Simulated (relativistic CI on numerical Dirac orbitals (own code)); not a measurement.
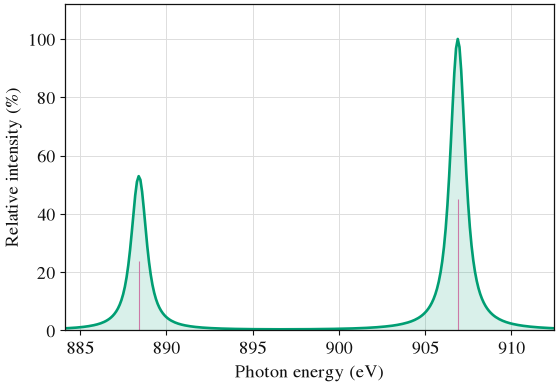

Computed core-level spectrum (absorption) of an ion of charge +4 in a field of Oh symmetry with B40 = −2,890, B60 = −1,140 cm⁻¹ (Wybourne parameters). Sticks are the strongest transitions, on a scale of their own. Multiplet model: relativistic Dirac–Coulomb–Breit theory, one configuration a step, Slater integrals scaled by 1, 300 K, Voigt broadening (Lorentzian 0.9 eV, Gaussian 0.4 eV full widths), computed with a radial Dirac CI code.

Q: Identify the element and the shell or line.

A: M₄,₅ X-ray absorption of Ce⁴⁺, initial configuration [Xe]. The main maxima lie at 888.4 eV (53) and 906.9 eV (100), heights in % of the largest; the centroid is at 900.4 eV. The lower edge holds 0.35 of the intensity (branching ratio, edges parted at 895 eV), and the core spin-orbit splitting of the orbitals is 19.3 eV. The ground state has S = 0.00.

Note: free-ion energies, so absolute edge positions are off by a few eV from solids.
